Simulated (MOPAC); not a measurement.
# C3H6IN: energy and gradient calculation

The run: energy and gradient calculation of C3H6IN, SMILES C=C(I)NC. Method and program: PM7, closed shell, dispersion built in (MOPAC 23.2.5).

The geometry: force field.

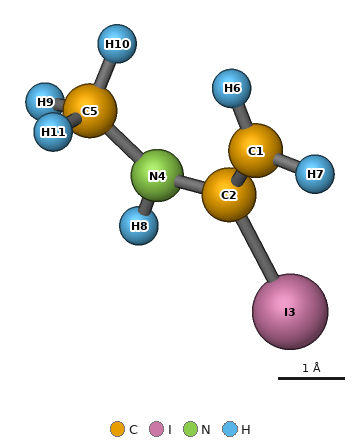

**Figure 1.** The structure (ball-and-stick view, seen at a tilt; atoms are numbered from 1 in the order of the input). Bond lengths as drawn: C–C 1.32 Å, C–H 1.05 to 1.13 Å, C–I 2.08 Å, C–N 1.36 to 1.45 Å and H–N 1.01 Å.

Key numbers:

```csv
quantity,value
outcome,converged
total energy,−31.538918 hartree
dispersion energy,−0.001185 hartree
heat of formation,36.04 kcal/mol
basis functions,31
largest force,3.141 eV/Å
HOMO,−8.65 eV
LUMO,0.59 eV
dipole moment,2.63 D
hardware,"1 thread of Arm Neoverse N1, 98 GiB of memory available, shared host"
peak memory,0.11 GiB
```

Remarks:

MOPAC's energies along a path are heats of formation.

Input (job.mop):
```
PM7 1SCF DISP GRADIENTS BONDS AUX(PRECISION=9) THREADS=1
C3H6IN, PM7

C -0.167000 1 1.458300 1 0.710600 1
C -0.025500 1 0.890300 1 -0.476700 1
I 0.397200 1 2.027200 1 -2.168800 1
N -0.016700 1 -0.446300 1 -0.726800 1
C 0.009600 1 -1.509600 1 0.252300 1
H -0.462600 1 0.958700 1 1.590800 1
H -0.117600 1 2.582600 1 0.808500 1
H 0.355500 1 -0.672300 1 -1.632600 1
H -0.103900 1 -2.461200 1 -0.169400 1
H -0.777500 1 -1.406400 1 1.047700 1
H 0.973900 1 -1.478200 1 0.785000 1
```

Command:
```bash
mopac job.mop
```

The program's output:
```
MOPAC v23.2.5
PM7 CALCULATION RESULTS

 *  PM7        - The PM7 Hamiltonian to be used
 *  1SCF       - DO 1 SCF AND THEN STOP
 *  THREADS=1  - MULTI-THREADING NOT USED
 *  AUX        - OUTPUT AUXILIARY INFORMATION
 *  GRADIENTS  - ALL GRADIENTS TO BE PRINTED
 *  DISP       - PRINT DISPERSION AND HYDROGEN BOND ENERGIES
 *  BONDS      - FINAL BOND-ORDER MATRIX TO BE PRINTED
PM7 1SCF DISP GRADIENTS BONDS AUX(PRECISION=9) THREADS=1
 C3H6IN, PM7

   ATOM   CHEMICAL          X               Y               Z
  NUMBER   SYMBOL      (ANGSTROMS)     (ANGSTROMS)     (ANGSTROMS)

     1       C         -0.16700000  *   1.45830000  *   0.71060000  *
     2       C         -0.02550000  *   0.89030000  *  -0.47670000  *
     3       I          0.39720000  *   2.02720000  *  -2.16880000  *
     4       N         -0.01670000  *  -0.44630000  *  -0.72680000  *
     5       C          0.00960000  *  -1.50960000  *   0.25230000  *
     6       H         -0.46260000  *   0.95870000  *   1.59080000  *
     7       H         -0.11760000  *   2.58260000  *   0.80850000  *
     8       H          0.35550000  *  -0.67230000  *  -1.63260000  *
     9       H         -0.10390000  *  -2.46120000  *  -0.16940000  *
    10       H         -0.77750000  *  -1.40640000  *   1.04770000  *
    11       H          0.97390000  *  -1.47820000  *   0.78500000  *

          CARTESIAN COORDINATES

    NO.       ATOM           X           Y           Z

     1         C         -0.1670      1.4583      0.7106
     2         C         -0.0255      0.8903     -0.4767
     3         I          0.3972      2.0272     -2.1688
     4         N         -0.0167     -0.4463     -0.7268
     5         C          0.0096     -1.5096      0.2523
     6         H         -0.4626      0.9587      1.5908
     7         H         -0.1176      2.5826      0.8085
     8         H          0.3555     -0.6723     -1.6326
     9         H         -0.1039     -2.4612     -0.1694
    10         H         -0.7775     -1.4064      1.0477
    11         H          0.9739     -1.4782      0.7850

           Empirical Formula: C3 H6 N I  =    11 atoms

      MOLECULAR POINT GROUP   :   C1

      RHF CALCULATION, NO. OF DOUBLY OCCUPIED LEVELS = 15

 -------------------------------------------------------------------------------
 PM7 1SCF DISP GRADIENTS BONDS AUX(PRECISION=9) THREADS=1
 C3H6IN, PM7

     1SCF WAS SPECIFIED, SO BFGS WAS NOT USED
     SCF FIELD WAS ACHIEVED

                              PM7 CALCULATION

          FINAL HEAT OF FORMATION =         36.04020 KCAL/MOL =     150.79218 KJ/MOL

          TOTAL ENERGY            =     -19790.96975 KCAL/MOL = ELECTRONIC ENERGY + CORE-CORE REPULSION
          ENERGY OF ATOMS         =      19827.71119 KCAL/MOL
                              SUM =         36.74144 KCAL/MOL
          DISPERSION ENERGY       =         -0.74380 KCAL/MOL
                              SUM =         35.99764 KCAL/MOL = FINAL HEAT OF FORMATION

     *    WARNING - An energy term is incorrect or missing!

     *    FINAL HEAT OF FORMATION     =     36.04020 KCAL/MOL
     *    SUM OF CONTRIBUTIONS TO HoF =     35.99764 KCAL/MOL
     *                     DIFFERENCE =      0.04256 KCAL/MOL

          TOTAL ENERGY            =       -858.21768 EV
          ELECTRONIC ENERGY       =      -2992.27393 EV
          CORE-CORE REPULSION     =       2134.05625 EV
          COSMO AREA              =        136.92 SQUARE ANGSTROMS
          COSMO VOLUME            =        128.11 CUBIC ANGSTROMS

          GRADIENT NORM           =        119.58997          =       36.05773 PER ATOM
          IONIZATION POTENTIAL    =          8.652320 EV
          HOMO LUMO ENERGIES (EV) =         -8.652  0.586
          NO. OF FILLED LEVELS    =         15
          MOLECULAR WEIGHT        =        182.9916         POINT GROUP:  C1

          MOLECULAR DIMENSIONS (Angstroms)

            Atom       Atom       Distance
            H     9    H     7     5.13774
            I     3    H    10     3.99034
            H    10    H    11     1.60013

          SCF CALCULATIONS        =          1

          WALL-CLOCK TIME         =      0.016 SECONDS
          COMPUTATION TIME        =      0.016 SECONDS

          LARGEST ATOMIC GRADIENTS

          Atom     Label                     Cartesian Gradients           Cartesian Coordinates       |Gradient|
                                           X          Y          Z        X          Y          Z

             1       C                  15.886    -62.689    -32.639   -0.16700    1.45830    0.71060     72.440
             5       C                  -5.007    -28.073    -39.476    0.00960   -1.50960    0.25230     48.698
             4       N                   8.965     13.848     44.044   -0.01670   -0.44630   -0.72680     47.032
             3       I                  -4.069    -20.717     26.744    0.39720    2.02720   -2.16880     34.073
             9       H                   5.612     27.038     18.509   -0.10390   -2.46120   -0.16940     33.244
             7       H                   2.161     27.355     -6.911   -0.11760    2.58260    0.80850     28.297
             8       H                   0.087     23.739      5.108    0.35550   -0.67230   -1.63260     24.282
             2       C                 -11.994     15.939     -7.460   -0.02550    0.89030   -0.47670     21.297
             6       H                  -3.082      3.681    -10.834   -0.46260    0.95870    1.59080     11.850
            10       H                  -2.639     -4.056      9.884   -0.77750   -1.40640    1.04770     11.004

       FINAL  POINT  AND  DERIVATIVES

   PARAMETER     ATOM    TYPE            VALUE        GRADIENT
      1          1  C    CARTESIAN X    -0.167000     15.886261  KCAL/ANGSTROM
      2          1  C    CARTESIAN Y     1.458300    -62.689329  KCAL/ANGSTROM
      3          1  C    CARTESIAN Z     0.710600    -32.638708  KCAL/ANGSTROM
      4          2  C    CARTESIAN X    -0.025500    -11.993645  KCAL/ANGSTROM
      5          2  C    CARTESIAN Y     0.890300     15.938608  KCAL/ANGSTROM
      6          2  C    CARTESIAN Z    -0.476700     -7.460300  KCAL/ANGSTROM
      7          3  I    CARTESIAN X     0.397200     -4.068619  KCAL/ANGSTROM
      8          3  I    CARTESIAN Y     2.027200    -20.716746  KCAL/ANGSTROM
      9          3  I    CARTESIAN Z    -2.168800     26.743663  KCAL/ANGSTROM
     10          4  N    CARTESIAN X    -0.016700      8.964547  KCAL/ANGSTROM
     11          4  N    CARTESIAN Y    -0.446300     13.848263  KCAL/ANGSTROM
     12          4  N    CARTESIAN Z    -0.726800     44.044115  KCAL/ANGSTROM
     13          5  C    CARTESIAN X     0.009600     -5.007064  KCAL/ANGSTROM
     14          5  C    CARTESIAN Y    -1.509600    -28.072993  KCAL/ANGSTROM
     15          5  C    CARTESIAN Z     0.252300    -39.475874  KCAL/ANGSTROM
     16          6  H    CARTESIAN X    -0.462600     -3.081545  KCAL/ANGSTROM
     17          6  H    CARTESIAN Y     0.958700      3.681410  KCAL/ANGSTROM
     18          6  H    CARTESIAN Z     1.590800    -10.834458  KCAL/ANGSTROM
     19          7  H    CARTESIAN X    -0.117600      2.161500  KCAL/ANGSTROM
     20          7  H    CARTESIAN Y     2.582600     27.354683  KCAL/ANGSTROM
     21          7  H    CARTESIAN Z     0.808500     -6.911204  KCAL/ANGSTROM
     22          8  H    CARTESIAN X     0.355500      0.086788  KCAL/ANGSTROM
     23          8  H    CARTESIAN Y    -0.672300     23.738613  KCAL/ANGSTROM
     24          8  H    CARTESIAN Z    -1.632600      5.107896  KCAL/ANGSTROM
     25          9  H    CARTESIAN X    -0.103900      5.612229  KCAL/ANGSTROM
     26          9  H    CARTESIAN Y    -2.461200     27.038220  KCAL/ANGSTROM
     27          9  H    CARTESIAN Z    -0.169400     18.509033  KCAL/ANGSTROM
     28         10  H    CARTESIAN X    -0.777500     -2.638785  KCAL/ANGSTROM
     29         10  H    CARTESIAN Y    -1.406400     -4.056029  KCAL/ANGSTROM
     30         10  H    CARTESIAN Z     1.047700      9.883534  KCAL/ANGSTROM
     31         11  H    CARTESIAN X     0.973900     -5.921669  KCAL/ANGSTROM
     32         11  H    CARTESIAN Y    -1.478200      3.935300  KCAL/ANGSTROM
     33         11  H    CARTESIAN Z     0.785000     -6.967700  KCAL/ANGSTROM

   ATOM   CHEMICAL          X               Y               Z
  NUMBER   SYMBOL      (ANGSTROMS)     (ANGSTROMS)     (ANGSTROMS)

     1       C         -0.16700000  *   1.45830000  *   0.71060000  *
     2       C         -0.02550000  *   0.89030000  *  -0.47670000  *
     3       I          0.39720000  *   2.02720000  *  -2.16880000  *
     4       N         -0.01670000  *  -0.44630000  *  -0.72680000  *
     5       C          0.00960000  *  -1.50960000  *   0.25230000  *
     6       H         -0.46260000  *   0.95870000  *   1.59080000  *
     7       H         -0.11760000  *   2.58260000  *   0.80850000  *
     8       H          0.35550000  *  -0.67230000  *  -1.63260000  *
     9       H         -0.10390000  *  -2.46120000  *  -0.16940000  *
    10       H         -0.77750000  *  -1.40640000  *   1.04770000  *
    11       H          0.97390000  *  -1.47820000  *   0.78500000  *

                             CARTESIAN COORDINATES

   1    C       -0.167000000     1.458300000     0.710600000
   2    C       -0.025500000     0.890300000    -0.476700000
   3    I        0.397200000     2.027200000    -2.168800000
   4    N       -0.016700000    -0.446300000    -0.726800000
   5    C        0.009600000    -1.509600000     0.252300000
   6    H       -0.462600000     0.958700000     1.590800000
   7    H       -0.117600000     2.582600000     0.808500000
   8    H        0.355500000    -0.672300000    -1.632600000
   9    H       -0.103900000    -2.461200000    -0.169400000
  10    H       -0.777500000    -1.406400000     1.047700000
  11    H        0.973900000    -1.478200000     0.785000000

           Empirical Formula: C3 H6 N I  =    11 atoms

      MOLECULAR POINT GROUP   :   C1

                  EIGENVALUES
 -37.25753 -27.12439 -25.20985 -23.44709 -19.40668 -17.14339 -16.30255 -15.53403
 -14.03623 -13.34362 -12.55576 -11.41096  -9.30199  -9.26166  -8.65232   0.58610
   0.91224   2.20771   4.77857   4.91857   5.07976   5.29083   5.96498   6.13164
   6.29024   6.87886 122.70054 122.73788 122.82070 122.84304 122.97113

              NET ATOMIC CHARGES AND DIPOLE CONTRIBUTIONS

  ATOM NO.   TYPE          CHARGE      No. of ELECS.   s-Pop       p-Pop       d-Pop
    1          C          -0.508811        4.5088     1.07641     3.43240
    2          C           0.183010        3.8170     1.09377     2.72322
    3          I          -0.015107        7.0151     1.91436     5.09240     0.00835
    4          N          -0.525007        5.5250     1.53091     3.99409
    5          C          -0.214371        4.2144     1.04509     3.16928
    6          H           0.168091        0.8319     0.83191
    7          H           0.177997        0.8220     0.82200
    8          H           0.293906        0.7061     0.70609
    9          H           0.144053        0.8559     0.85595
   10          H           0.159040        0.8410     0.84096
   11          H           0.137199        0.8628     0.86280
 DIPOLE           X         Y         Z       TOTAL
 POINT-CHG.     0.393    -1.967     0.446     2.055
 HYBRID         0.102    -0.531     0.208     0.580
 SUM            0.495    -2.498     0.654     2.630

          ATOMIC ORBITAL ELECTRON POPULATIONS

     Atom    s        px        py        pz      x^2-y^2     xz        z^2       yz        xy
    1  C   1.07641   1.23155   1.15251   1.04834
    2  C   1.09377   0.97711   0.80952   0.93659
    3  I   1.91436   1.93937   1.72796   1.42507   0.00109   0.00107   0.00253   0.00314   0.00052
    4  N   1.53091   1.71850   1.08340   1.19219
    5  C   1.04509   1.17094   0.97077   1.02757
    6  H   0.83191
    7  H   0.82200
    8  H   0.70609
    9  H   0.85595
   10  H   0.84096
   11  H   0.86280

          BONDING CONTRIBUTION OF EACH M.O.

  1.4060  1.7403  1.9456  1.0316  1.9636  1.7039  1.9379  1.5736  1.8495  1.9857
  1.5946  1.6633  0.1277  0.1409  0.9923 -2.0468 -2.2706 -1.9090 -1.9093 -1.9030
 -1.9719 -1.9456 -1.9350 -1.9369 -1.8725 -1.9308 -0.0034 -0.0053 -0.0025 -0.0008
 -0.0134

            (VALENCIES)   BOND ORDERS

     1  C     (3.886)     2  C 1.783     6  H 0.954     7  H 0.953     4  N 0.145     3  I 0.033

     2  C     (3.930)     1  C 1.783     4  N 1.114     3  I 0.984     5  C 0.020     8  H 0.013

     3  I     (1.086)     2  C 0.984     1  C 0.033     5  C 0.025     4  N 0.024     6  H 0.012

     4  N     (3.087)     2  C 1.114     5  C 0.920     8  H 0.866     1  C 0.145     3  I 0.024

     5  C     (3.879)     9  H 0.969    11  H 0.967    10  H 0.963     4  N 0.920     3  I 0.025     2  C 0.020
                          8  H 0.012

     6  H     (0.972)     1  C 0.954     3  I 0.012

     7  H     (0.968)     1  C 0.953

     8  H     (0.914)     4  N 0.866     2  C 0.013     5  C 0.012

     9  H     (0.979)     5  C 0.969

    10  H     (0.975)     5  C 0.963

    11  H     (0.981)     5  C 0.967

 *                    *
 * JOB ENDED NORMALLY *
 *                    *

 TOTAL JOB TIME:             0.02 SECONDS

 == MOPAC DONE ==
```

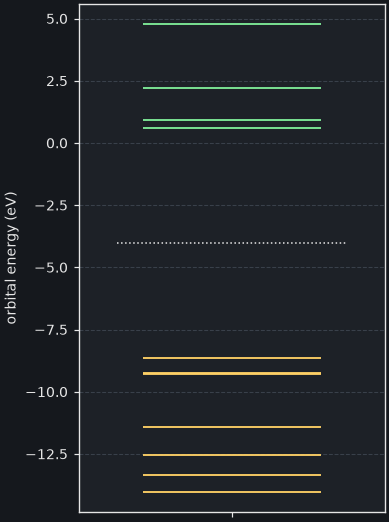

**Figure 2.** Orbital energies near the frontier; the dotted line parts filled from empty levels, and levels within 0.02 eV of each other stand side by side. Highest filled −8.65 eV, lowest empty 0.59 eV, 9.24 eV apart.
